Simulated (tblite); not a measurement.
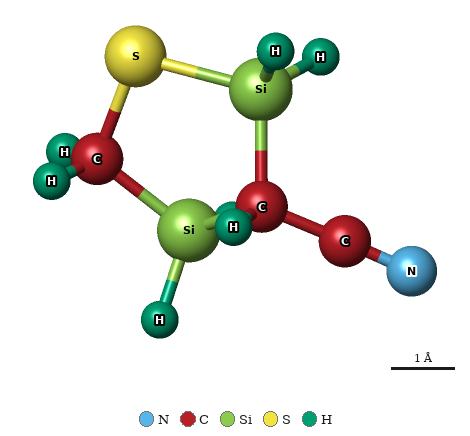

*The structure as given in the input (ball-and-stick view, seen at a tilt).*

## Geometry relaxation, with input and output: C$_{3}$H$_{7}$NSSi$_{2}$

- system: C$_{3}$H$_{7}$NSSi$_{2}$
- method: GFN2-xTB geometry optimisation, gas phase (tblite 0.8.0)

It belongs to a series of runs on one base structure; here: constitutional isomer.

Input:
```
{"job": {"kind": "relax", "xc": "GFN2-xTB", "basis": "xTB"}, "charge": 0, "multiplicity": 1}
N      3.373200     0.727600     0.459600
C      2.209600     0.602600     0.523500
C      0.778600     0.440500     0.652600
Si     0.141500    -1.205900     0.040000
C     -1.703100    -1.079000    -0.166900
S     -2.075500     0.587800    -0.820800
Si    -0.176600     1.578200    -0.482400
H      0.459800     0.601000     1.690900
H      0.790500    -1.578800    -1.240800
H      0.461200    -2.277600     1.039400
H     -2.219600    -1.196500     0.782400
H     -2.092300    -1.834100    -0.864200
H     -0.433500     2.893900     0.164100
H      0.485400     1.739800    -1.799600
```

The first line tells a small driver script what to run in tblite; the rest is the geometry in Å.

Run on 1 CPU thread, shared host.

Launched with:
```bash
OMP_NUM_THREADS=1 python <driver script> task.json out
```

Log:
```
step      E/eV     max force
  0    -532.93628    3.298
  1    -532.90416    8.848
  2    -533.13388    0.937
  3    -533.15572    0.432
  4    -533.18423    0.677
  5    -533.19988    0.673
  6    -533.20970    0.359
  7    -533.21430    0.224
  8    -533.21809    0.251
  9    -533.22154    0.219
 10    -533.22397    0.125
 11    -533.22552    0.124
 12    -533.22679    0.162
 13    -533.22812    0.140
 14    -533.22941    0.105
 15    -533.23042    0.089
 16    -533.23117    0.096
 17    -533.23179    0.086
 18    -533.23235    0.061
 19    -533.23278    0.062
 20    -533.23307    0.046
 21    -533.23327    0.042
 22    -533.23345    0.042
 23    -533.23362    0.044
 24    -533.23378    0.035
 25    -533.23395    0.037
 26    -533.23415    0.051
 27    -533.23438    0.064
 28    -533.23460    0.054
 29    -533.23479    0.036
 30    -533.23494    0.030
 31    -533.23505    0.025
 32    -533.23515    0.027
 33    -533.23525    0.025
 34    -533.23538    0.031
 35    -533.23555    0.038
 36    -533.23570    0.031
 37    -533.23580    0.024
 38    -533.23588    0.024
 39    -533.23596    0.026
 40    -533.23607    0.030
 41    -533.23618    0.024
 42    -533.23625    0.022
 43    -533.23631    0.020
 44    -533.23639    0.023
 45    -533.23650    0.030
 46    -533.23663    0.031
 47    -533.23677    0.029
 48    -533.23689    0.030
 49    -533.23700    0.033
 50    -533.23713    0.029
 51    -533.23724    0.024
 52    -533.23733    0.021
 53    -533.23740    0.023
 54    -533.23750    0.029
 55    -533.23765    0.040
 56    -533.23786    0.044
 57    -533.23806    0.040
 58    -533.23817    0.027
 59    -533.23822    0.013
 60    -533.23825    0.015
 61    -533.23828    0.018
 62    -533.23831    0.021
 63    -533.23834    0.016
 64    -533.23836    0.013
 65    -533.23838    0.014
 66    -533.23839    0.016
 67    -533.23841    0.012
 68    -533.23842    0.008
```

Trajectory as extended XYZ (Å, eV, eV/Å), 8 of the 69 frames kept, from step=0 to step=68:
```
14
Properties=species:S:1:pos:R:3:forces:R:3 step=0 energy=-532.93628
N     3.3732    0.7276    0.4596   -3.2800  -0.3380   0.0760
C     2.2096    0.6026    0.5235    2.1060   0.1970   0.2200
C     0.7786    0.4405    0.6526    1.0960   0.3050   0.4100
Si    0.1415   -1.2059    0.0400    1.3590  -2.2760   0.1030
C    -1.7031   -1.0790   -0.1669   -0.4340  -0.1310  -0.1290
S    -2.0755    0.5878   -0.8208    0.0130   0.3110  -0.0150
Si   -0.1766    1.5782   -0.4824   -0.5830   1.4480  -0.8110
H     0.4598    0.6010    1.6909    0.3000   0.0180  -0.1330
H     0.7905   -1.5788   -1.2408   -0.1880   0.1990   0.2120
H     0.4612   -2.2776    1.0394   -0.1630   0.3750  -0.2880
H    -2.2196   -1.1965    0.7824   -0.1780   0.0330  -0.0350
H    -2.0923   -1.8341   -0.8642    0.0540   0.4010   0.2150
H    -0.4335    2.8939    0.1641    0.0470  -0.4710  -0.2250
H     0.4854    1.7398   -1.7996   -0.1480  -0.0710   0.4000
14
Properties=species:S:1:pos:R:3:forces:R:3 step=10 energy=-533.22397
N     3.3000    0.7252    0.4552   -0.0530   0.0210  -0.0540
C     2.1627    0.6020    0.5266    0.0950  -0.0200   0.0690
C     0.7611    0.4230    0.6265   -0.0810  -0.0150  -0.0660
Si    0.2144   -1.3277    0.0620    0.0080   0.0070   0.0090
C    -1.6629   -1.0639   -0.1532    0.0470  -0.0120   0.0150
S    -2.0603    0.6059   -0.8013    0.0180   0.1230  -0.0090
Si   -0.1972    1.6355   -0.5086   -0.0080   0.0260  -0.0290
H     0.4778    0.5988    1.6680   -0.0330  -0.0370  -0.0180
H     0.8034   -1.5883   -1.2558    0.0080  -0.0710   0.0990
H     0.4756   -2.3382    1.0870    0.0040   0.0090  -0.0550
H    -2.2203   -1.1713    0.7746    0.0250  -0.0100   0.0520
H    -2.0873   -1.7644   -0.8654   -0.0120  -0.0340  -0.0330
H    -0.4543    2.9071    0.1566    0.0010  -0.0340  -0.0330
H     0.4865    1.7558   -1.7944   -0.0190   0.0470   0.0530
14
Properties=species:S:1:pos:R:3:forces:R:3 step=19 energy=-533.23278
N     3.2886    0.7374    0.4319    0.0070   0.0070   0.0090
C     2.1557    0.5994    0.5335   -0.0270   0.0100  -0.0240
C     0.7525    0.4164    0.6180   -0.0070   0.0080  -0.0110
Si    0.2158   -1.3385    0.0639    0.0270   0.0060  -0.0130
C    -1.6567   -1.0533   -0.1540    0.0030  -0.0450   0.0090
S    -2.0616    0.6227   -0.7884    0.0370   0.0490  -0.0100
Si   -0.1936    1.6457   -0.5123   -0.0090  -0.0010   0.0020
H     0.4463    0.5793    1.6553    0.0120   0.0030  -0.0050
H     0.8284   -1.6485   -1.2270    0.0090  -0.0250  -0.0060
H     0.4808   -2.3537    1.0813   -0.0250   0.0180   0.0130
H    -2.2010   -1.1670    0.7816   -0.0090   0.0030   0.0170
H    -2.0889   -1.7506   -0.8658   -0.0150  -0.0140  -0.0140
H    -0.4596    2.9150    0.1519    0.0130  -0.0220   0.0040
H     0.4927    1.7952   -1.7920   -0.0160   0.0040   0.0300
14
Properties=species:S:1:pos:R:3:forces:R:3 step=29 energy=-533.23479
N     3.2857    0.7539    0.4292    0.0080   0.0060  -0.0070
C     2.1534    0.6050    0.5212   -0.0060  -0.0060  -0.0080
C     0.7517    0.4109    0.6055    0.0240   0.0260   0.0080
Si    0.2166   -1.3453    0.0552    0.0210   0.0170   0.0230
C    -1.6552   -1.0576   -0.1596   -0.0180   0.0050  -0.0080
S    -2.0571    0.6218   -0.7938   -0.0010   0.0220  -0.0140
Si   -0.1964    1.6513   -0.5074    0.0010  -0.0100   0.0000
H     0.4519    0.5727    1.6452   -0.0020  -0.0180  -0.0050
H     0.8427   -1.6884   -1.2198   -0.0020  -0.0030  -0.0120
H     0.4577   -2.3371    1.0992    0.0010  -0.0230   0.0280
H    -2.1922   -1.1659    0.7815   -0.0100   0.0030  -0.0030
H    -2.0984   -1.7522   -0.8676    0.0010  -0.0050  -0.0040
H    -0.4516    2.9145    0.1721   -0.0070  -0.0210   0.0070
H     0.4906    1.8158   -1.7831   -0.0090   0.0090  -0.0030
14
Properties=species:S:1:pos:R:3:forces:R:3 step=39 energy=-533.23596
N     3.2913    0.7702    0.4160   -0.0150   0.0010  -0.0070
C     2.1605    0.6106    0.5100    0.0070  -0.0210  -0.0080
C     0.7605    0.4066    0.5982   -0.0050   0.0200   0.0030
Si    0.2163   -1.3508    0.0628   -0.0030   0.0090   0.0060
C    -1.6542   -1.0559   -0.1663   -0.0170   0.0190  -0.0050
S    -2.0522    0.6221   -0.8096    0.0000  -0.0200  -0.0060
Si   -0.1962    1.6497   -0.5054    0.0150   0.0090   0.0100
H     0.4622    0.5618    1.6393    0.0070   0.0150   0.0040
H     0.8420   -1.7132   -1.2066    0.0080  -0.0090  -0.0120
H     0.4391   -2.3297    1.1245    0.0050  -0.0140   0.0070
H    -2.1980   -1.1570    0.7715   -0.0080  -0.0070   0.0030
H    -2.0960   -1.7521   -0.8737    0.0050  -0.0080  -0.0030
H    -0.4565    2.8974    0.1996   -0.0050   0.0010   0.0020
H     0.4805    1.8398   -1.7826    0.0040   0.0040   0.0060
14
Properties=species:S:1:pos:R:3:forces:R:3 step=49 energy=-533.23700
N     3.2923    0.7727    0.3814   -0.0060  -0.0140  -0.0150
C     2.1636    0.6067    0.4876    0.0180   0.0010   0.0050
C     0.7646    0.4063    0.5973   -0.0110   0.0200  -0.0040
Si    0.2117   -1.3537    0.0792   -0.0100  -0.0010  -0.0030
C    -1.6561   -1.0572   -0.1734   -0.0100   0.0080  -0.0030
S    -2.0397    0.6151   -0.8407   -0.0090  -0.0310   0.0070
Si   -0.1970    1.6545   -0.4972    0.0050   0.0060   0.0000
H     0.4847    0.5760    1.6411   -0.0040  -0.0140   0.0080
H     0.8405   -1.7400   -1.1819    0.0130   0.0080  -0.0130
H     0.4272   -2.3298    1.1455   -0.0030   0.0040   0.0180
H    -2.2168   -1.1533    0.7549    0.0070   0.0180   0.0140
H    -2.0872   -1.7603   -0.8806    0.0070  -0.0020  -0.0200
H    -0.4719    2.8866    0.2316   -0.0030  -0.0060  -0.0070
H     0.4837    1.8759   -1.7670    0.0060   0.0030   0.0120
14
Properties=species:S:1:pos:R:3:forces:R:3 step=58 energy=-533.23817
N     3.2902    0.7513    0.3137   -0.0080  -0.0120   0.0000
C     2.1638    0.5971    0.4563    0.0030   0.0130   0.0040
C     0.7656    0.4083    0.5996    0.0000  -0.0010  -0.0010
Si    0.2082   -1.3551    0.0970    0.0030   0.0010   0.0030
C    -1.6548   -1.0605   -0.1847   -0.0070   0.0090  -0.0090
S    -2.0245    0.6005   -0.8834   -0.0070  -0.0010  -0.0060
Si   -0.2046    1.6596   -0.4842    0.0240   0.0050   0.0120
H     0.5078    0.5785    1.6489    0.0040   0.0030  -0.0050
H     0.8529   -1.7571   -1.1515    0.0080  -0.0010   0.0000
H     0.4037   -2.3096    1.1871    0.0020  -0.0040   0.0010
H    -2.2305   -1.1406    0.7359    0.0080   0.0000   0.0060
H    -2.0724   -1.7724   -0.8910   -0.0110  -0.0070  -0.0040
H    -0.5047    2.8725    0.2657   -0.0140   0.0030   0.0090
H     0.4986    1.9272   -1.7316   -0.0040  -0.0090  -0.0110
14
Properties=species:S:1:pos:R:3:forces:R:3 step=68 energy=-533.23842
N     3.2904    0.7420    0.3017    0.0030  -0.0030   0.0030
C     2.1641    0.5950    0.4513    0.0000   0.0020   0.0000
C     0.7661    0.4097    0.6007   -0.0020  -0.0010  -0.0020
Si    0.2082   -1.3545    0.0994   -0.0030  -0.0030  -0.0030
C    -1.6542   -1.0601   -0.1891   -0.0010   0.0040   0.0010
S    -2.0202    0.5990   -0.8934   -0.0060   0.0020  -0.0050
Si   -0.2048    1.6624   -0.4804    0.0000  -0.0030   0.0010
H     0.5130    0.5805    1.6508    0.0010   0.0020   0.0000
H     0.8602   -1.7601   -1.1440    0.0040   0.0000  -0.0010
H     0.4000   -2.3058    1.1932    0.0010  -0.0010   0.0000
H    -2.2285   -1.1357    0.7328    0.0000   0.0010   0.0020
H    -2.0750   -1.7737   -0.8924    0.0040  -0.0010   0.0030
H    -0.5179    2.8691    0.2754    0.0000  -0.0020  -0.0020
H     0.4978    1.9318   -1.7281   -0.0020   0.0030   0.0020
```

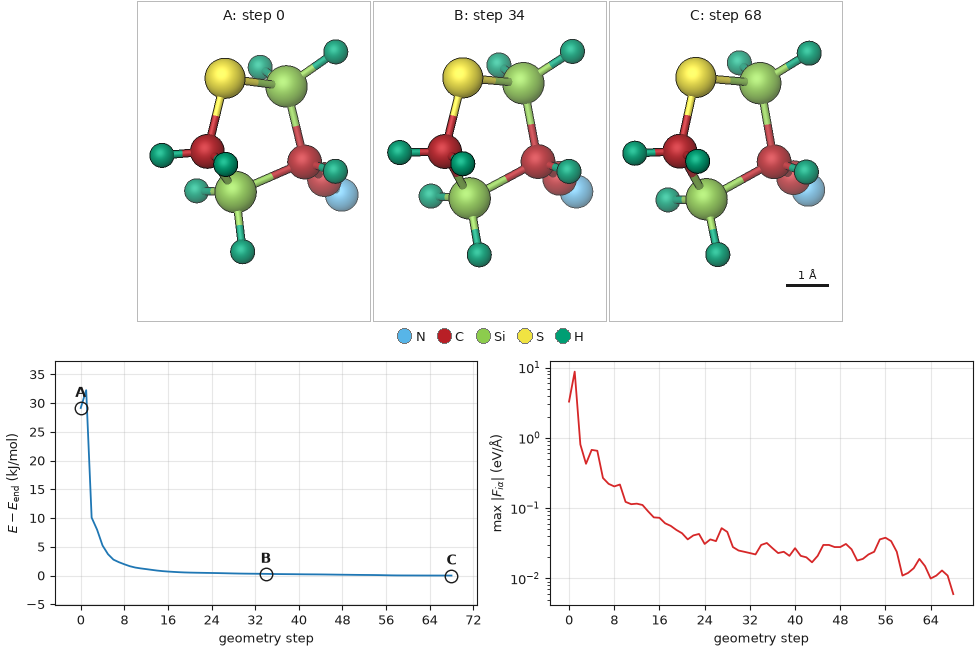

*Frames of the relaxation (ball-and-stick view, seen at a tilt) above the curves, on which the letters mark them (steps are counted from 0).*

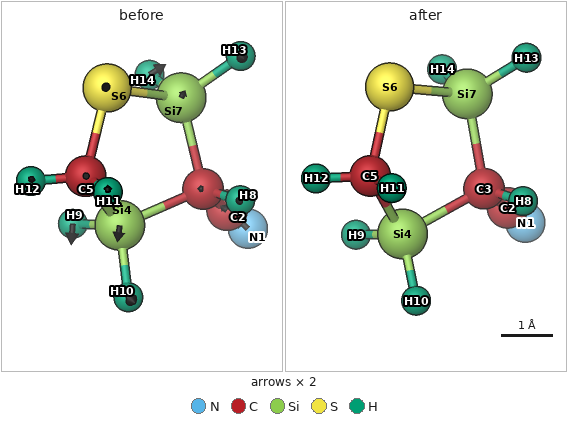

*Before (left) and after (right) the relaxation, at one scale (ball-and-stick view, seen at a tilt). The black arrows give the displacements, magnified 2 times.*

Over 68 geometry steps the energy falls by 29.2 kJ/mol. Largest force component: 3.3 eV/Å at the start, 0.006 eV/Å at the end. H9 moves most after the best rigid fit: 0.22 Å. By element the largest moves are H 0.22 Å, N 0.18 Å, Si 0.17 Å, S 0.09 Å, C 0.08 Å. Among the contacts that change: C3–Si4 1.869 → 1.917 Å, Si4–C5 1.861 → 1.907 Å, Si4–H10 1.500 → 1.462 Å, Si7–H13 1.488 → 1.458 Å. Among the angles that change: Si4–C3–Si7 99.4° → 107.8°, C3–Si4–C5 108.3° → 100.5°, H9–Si4–H10 107.6° → 113.4°. (Atoms are counted from 1 in the order of the input.)

Results in brief:

| quantity | value |
| --- | --- |
| outcome | converged |
| total energy | −533.2384 eV |
| wall time | 0.92 s |
| peak memory | 0.18 GiB |

Hardware: one thread of Arm Neoverse N1. The machine was shared with other jobs.
